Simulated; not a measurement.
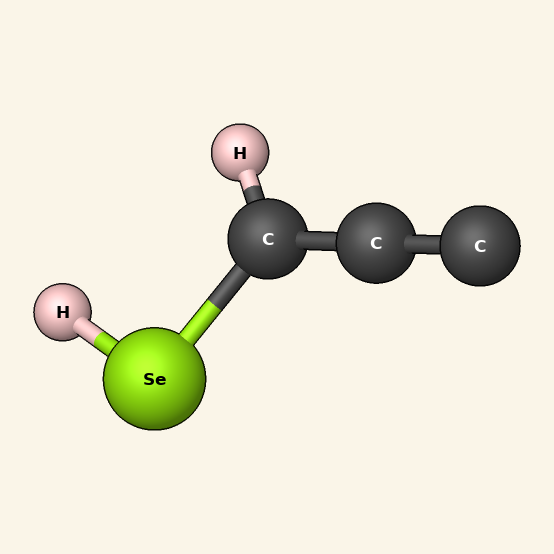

> Give the formula.

C₃H₂Se, 6 atoms: 3 carbon, 2 hydrogen and 1 selenium.

> Give the symmetry (Schoenflies symbol).

Cs.

> Count the bonded pairs by element.

2 C–C, 1 C–H, 1 C–Se, 1 Se–H. Sticks follow a distance rule.

> How many sets of symmetry-equivalent atoms are there?

6: 1 Se, 1 C, 1 C, 1 C, 1 H, 1 H.

The parts below concern this one geometry. Atoms keep their numbers from picture to picture. The geometry was computed by an optimisation with PBE0-D4/def2-TZVP. No frequency run is at hand to confirm it as a minimum.

Charges

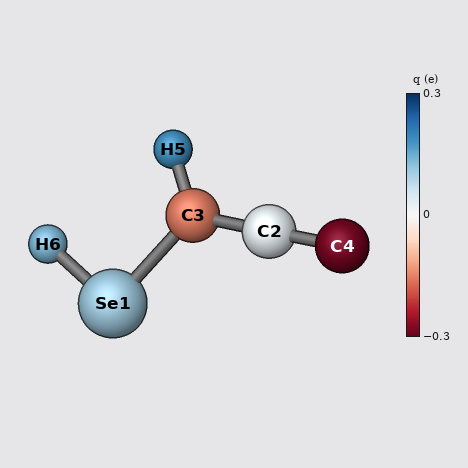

Atoms are coloured by their Mulliken charges. No frequency run is at hand to confirm it as a minimum. Method: RKS PBE0-D4/def2-TZVP.

> Which atom carries the highest charge (most positive or least negative)?

H5 (0.18 e).

> And the lowest?

C4 (−0.29 e).

Give the Mulliken charges atom by atom.

| atom | value (e) |
| --- | --- |
| Se1 | 0.11 |
| C2 | 0.02 |
| C3 | −0.15 |
| C4 | −0.29 |
| H5 | 0.18 |
| H6 | 0.13 |

Electronic properties

No frequency run is at hand to confirm it as a minimum. Level of theory: RKS PBE0-D4/def2-TZVPP.

> Give the HOMO energy (Kohn–Sham orbital) at this level.

−7.65 eV.

> What is the HOMO–LUMO gap?

4.10 eV.

Dipole moment

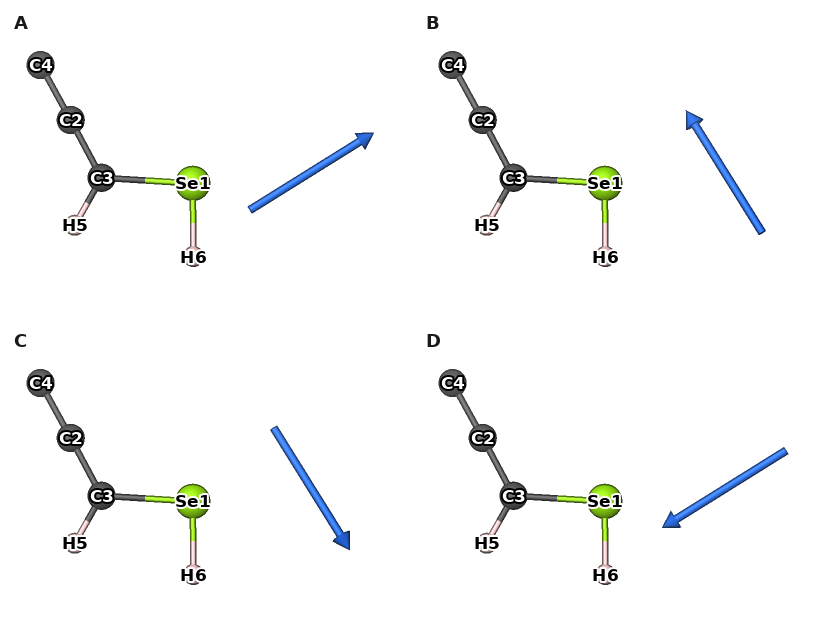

The same molecule four times, each with an arrow. No frequency run is at hand to confirm it as a minimum. Method: RKS PBE0-D4/def2-TZVP.

> Which arrow points along the dipole moment, from the negative to the positive end?

C. The dipole moment is 6.13 D; it points from the side of C4 to the side of H6 (the outermost atoms at the two ends).

Mulliken values depend strongly on the basis set and can even reverse the polarity of a bond.

Wall time of the runs with 6 atoms in the input: PBE0-D4/def2-TZVPP, 3 s; PBE0-D4/def2-TZVP, 25 s. They ran on 2 threads of Arm Neoverse V2. Launch command: `dft run in.yaml --threads 2 --pin off --events-out ev --progress --plain --max-ram 4352MiB`. Each time covers all that its run computed. The hosts were shared, and the program was a development build.
